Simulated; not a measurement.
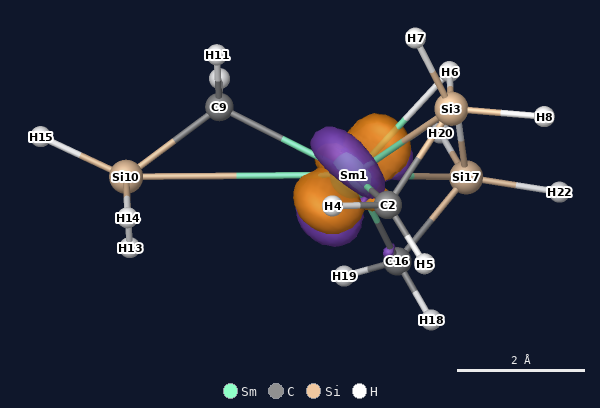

Figure. C3H15Si3Sm (Sm(CH2SiH3)3) (sextet). The LUMO (α) at ±0.15 Å⁻³ᐟ² (orange and purple are the two phases), seen from one side.

Geometry: PBE0-D4/def2-SVP; ⟨S²⟩ = 8.81, above the pure value of 8.75.

The calculation used UKS PBE0-D4/def2-TZVP.

```xyz
22

Sm    0.1039   -0.1942    0.0276
C     2.4865    0.0676    0.6148
Si    2.9784    0.1339   -1.1479
H     2.7152    0.9911    1.1736
H     2.8859   -0.8071    1.1575
H     1.6313   -0.1025   -1.9050
H     3.4145    1.4601   -1.6820
H     3.8382   -0.9583   -1.7008
C    -1.1320    1.8670    0.0723
Si   -1.5345    2.5085    1.7657
H    -0.5217    2.6102   -0.4801
H    -2.0656    1.7016   -0.5022
H    -2.3637    1.5006    2.5140
H    -0.2708    2.6873    2.5628
H    -2.2748    3.8145    1.8450
C    -1.2818   -2.1771    0.5109
Si   -1.4412   -2.5714   -1.2693
H    -0.7685   -2.9563    1.0987
H    -2.2386   -1.9119    0.9914
H    -2.7801   -2.3892   -1.9073
H    -0.5911   -1.4567   -1.9638
H    -0.7895   -3.8177   -1.7759
```

> What is the character of this orbital?

It lies mainly on Sm1 (about 95 %). Its energy is −3.33 eV.

The PBE0-D4/def2-TZVP single point behind this (22 atoms in its input) took 2.5 min of wall time on 4 threads of AMD EPYC 9R45. The command was `dft run in.yaml --threads 4 --pin off --events-out ev --progress --plain --max-ram 6963MiB`. The host was shared with other jobs. The program was a development build.
